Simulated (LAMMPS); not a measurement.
# Quenching a melt: 89SiO₂–11BaO (mol %) glass

165 atoms are held at 4000 K as a melt and then, over the shaded 148 ps, cooled to 300 K at 25 K/ps at fixed volume, with the pair potential of Pedone and co-workers (2006) in LAMMPS; after 10 ps more at zero pressure the cell has 2.68 g/cm³. Dots are single snapshots, and so few atoms make the temperature jump about.

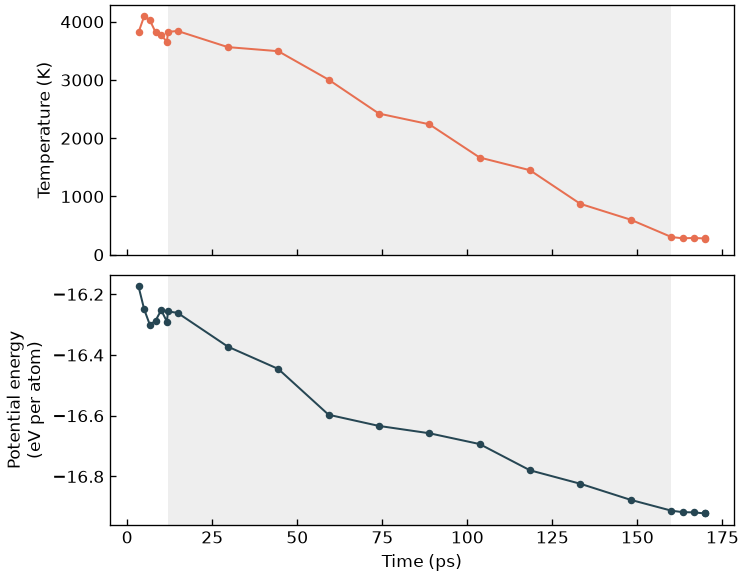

From the melt to the end the potential energy falls by 0.65 eV per atom. Atoms that swing about fixed places lose 3/2 k_B of it for each kelvin, 0.46 eV from the mean 3866 K of the melt to 280 K; the other 0.19 eV goes with the change of structure, and with the wider swings of a melt. 25 K/ps is 2.5 × 10¹³ K/s, far faster than bulk samples can be quenched.

Unless a measurement is named, the values are calculated.

The run (LAMMPS, preparing the cell, Ba2Si17O36, 165 atoms) took 63 s on 1 thread of Intel Xeon Platinum 8488C (Sapphire Rapids), shared host.
